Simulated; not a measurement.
Consider Cu(110).

The structure is that after relaxation.

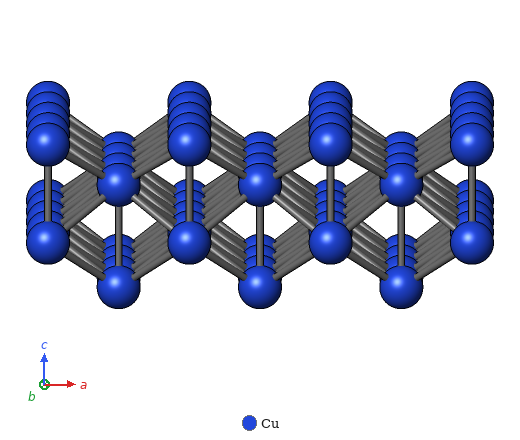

The structure (copper blue). 3×4×1 cells are drawn. Some periodic images of atoms are drawn too.

The cell holds 4 atoms: 4 Cu. Its edges and angles: a = 3.610 Å, b = 2.553 Å, c = 21.829 Å, α = 90.0°, β = 90.0°, γ = 90.0°. Vacuum lies along c.

```
Cu
1.0
     3.61000    0.00000    0.00000
     0.00000    2.55266    0.00000
     0.00000    0.00000   21.82898
Cu
4
Cartesian
  1.8050 1.2763 9.0000
  0.0000 0.0000 10.2763
  1.8050 1.2763 11.6287
  0.0000 0.0000 12.7950
```

Method: plane-wave DFT, PBE, built-in PAW. Settings: cutoff 420 eV, 12×12×1 k-mesh, smearing width 0.1 eV, metal Cu, face 110, adsorbate Cl, site hollow, 4 layers, coverage 0, PAW set soft 2. Values taken over the cell's volume include its vacuum.

Running mean over 1.276 Å of the planar mean; the ramp of the sawtooth is left out.

Question: What does the calculation give for the electron's electrostatic potential energy less the Fermi level against z?

In the vacuum the potential turns flat, and its height over the Fermi level, 4.43 eV, is the work function of the face beside that plateau.

Table of electron's electrostatic potential energy less the Fermi level by z:

| z (Å) | electron's electrostatic potential energy less the Fermi level (eV) |
| --- | --- |
| 4 | 4.43 |
| 6 | 4.40 |
| 8 | 0.975 |
| 10 | -8.65 |
| 12 | -9.65 |
| 14 | 2.39 |
| 16 | 4.42 |
| 18 | 4.43 |

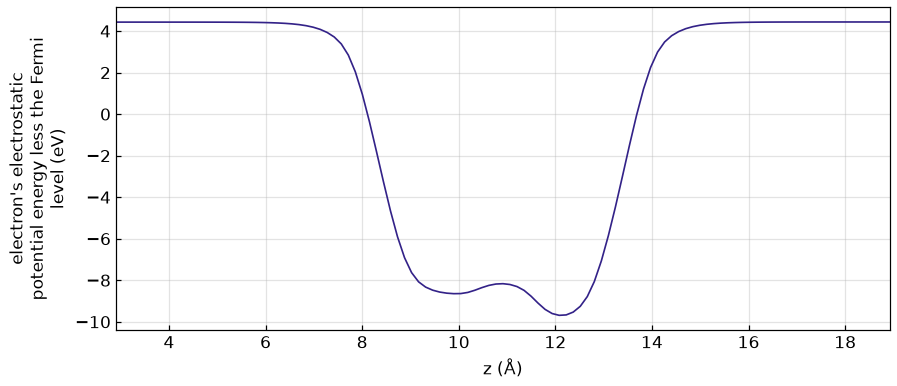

Electron's electrostatic potential energy less the Fermi level against z.

Measured cost of this study's runs, whether or not they are used above (PBE, cutoff 420 eV), all on 4 threads of Arm Neoverse V1, shared host:

| run | formula | atoms | k-mesh | wall time |
| --- | --- | --- | --- | --- |
| relaxation of atoms | Cu | 4 | 12×12×1 | 37 s |
| relaxation of atoms | Cu36Cl | 37 | 4×4×1 | 57 min |
| relaxation of atoms and DOS | Cu16Cl | 17 | 6×6×1 | 12 min |
| relaxation of atoms and DOS | Cu8Cl | 18 | 6×6×1 | 12 min |
| relaxation of atoms | Cu4Cl | 5 | 12×12×1 | 85 s |

[Logs are printed without paths, hosts, clocks, repeated set-up lines and the standing remarks that a program may print on its own settings, such as how far it seeks lower states.]

[Hosts, paths, dates, database ids (printed as entryN), source tags and the programs' standing remarks are cut or masked in the printed files.]

[Maps of the electrostatic potential energy from the program leave out the sawtooth potential of an applied field or a dipole correction, so their vacuum need not be flat; planar profiles and work functions include it.]
